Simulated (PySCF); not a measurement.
**C7H10FPSi (SMILES Fc1ccc(PC[SiH3])cc1): density, localisation and related maps**

```xyz
20

F    -3.5520    1.0881    1.6992
C    -2.5686    0.5772    0.9279
C    -2.0522   -0.6677    1.2371
C    -1.0394   -1.1817    0.4489
C    -0.5444   -0.4579   -0.6301
P     0.7750   -1.1050   -1.7199
C     2.1601    0.0228   -1.2179
Si    2.4934    0.1977    0.6531
C    -1.1011    0.7824   -0.9300
C    -2.1105    1.3131   -0.1503
H    -2.4392   -1.2147    2.0824
H    -0.6282   -2.1546    0.6766
H     1.1218   -2.1645   -0.8690
H     3.0473   -0.3598   -1.7293
H     1.9473    0.9978   -1.6641
H     2.6749   -1.1374    1.2280
H     1.3716    0.8804    1.2988
H     3.7199    0.9822    0.8060
H    -0.7356    1.3362   -1.7835
H    -2.5454    2.2763   -0.3669
```

Geometry: GFN2-xTB.

Method: PBE0/pcSseg-1, SCF density, gas phase, non-relativistic (PySCF 2.14.0).

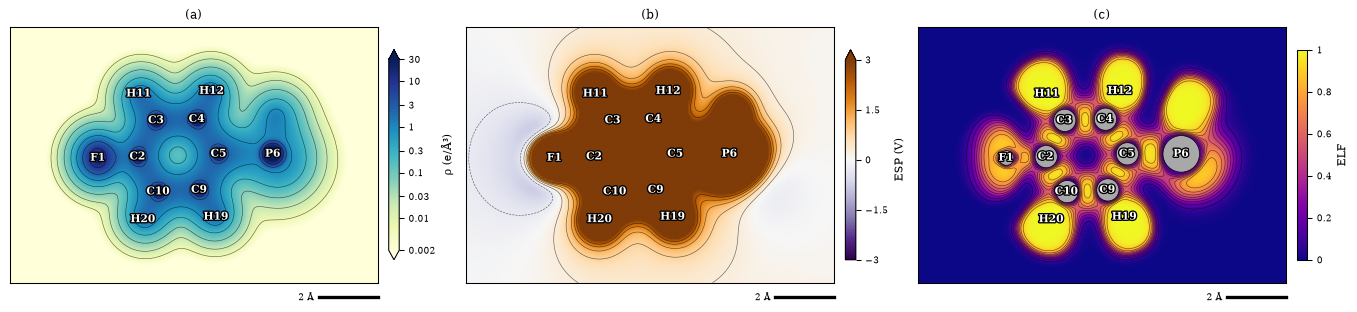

Figure 1. (a) electron density; (b) molecular electrostatic potential; (c) electron localisation function on the plane of atoms F1, C2 and C10. Grey discs cover the atomic cores in the ELF map.

**Describe what can be read from this map.**

Atoms in the plane: F, C, P and H.
C–F (1.35 Å): the density is about 2.2 e/Å³ at the midpoint, with its minimum of 1.7 e/Å³ about 0.5 Å from C; the ELF peaks at about 0.85 between the atoms: a polar covalent bond.
C–C (1.38 Å): ρ at the midpoint is about 2.1 e/Å³; the ELF peaks at about 0.95 between the atoms; a covalent bond.
C–P (1.83 Å): ρ is about 1.1 e/Å³ halfway; the ELF peaks at about 0.95 between the atoms, as expected for a shared electron pair.
C–H (1.08 Å): ρ is about 2 e/Å³ halfway; the ELF climbs to about 1 towards the hydrogen, as it does in any bond to H (an ordinary covalent bond to hydrogen).
The ELF also peaks beside P6 and F1, away from the bonds: lone-pair regions.
In this plane, outside the dense part of the molecule, the potential is most negative (−0.8 V) near F1.

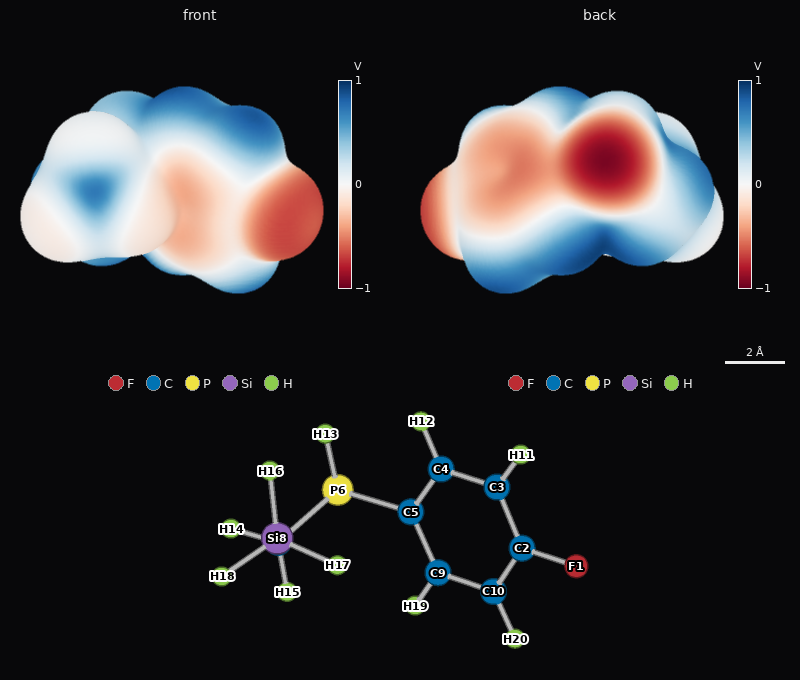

Figure 2. The electrostatic potential painted on the density surface at 0.001 e/bohr³, seen from the front and from behind; the colour scale runs from red (negative) to blue (positive). The bare structure is drawn below in the same view.

**Where is the surface potential most negative and most positive?**

The most negative region (about −0.9 V) lies over P6, the most positive (about +0.9 V) over H15 and H19.

**What dipole moment does the calculation give?**

Its dipole moment is 1.18 D.

The PBE0/pcSseg-1 NMR shielding run behind this (20 atoms in its input) needed 46 s of wall time on one thread of Intel Xeon 6975P-C, with a peak memory of 1.1 GiB. The host was shared with other jobs, which can slow a run.
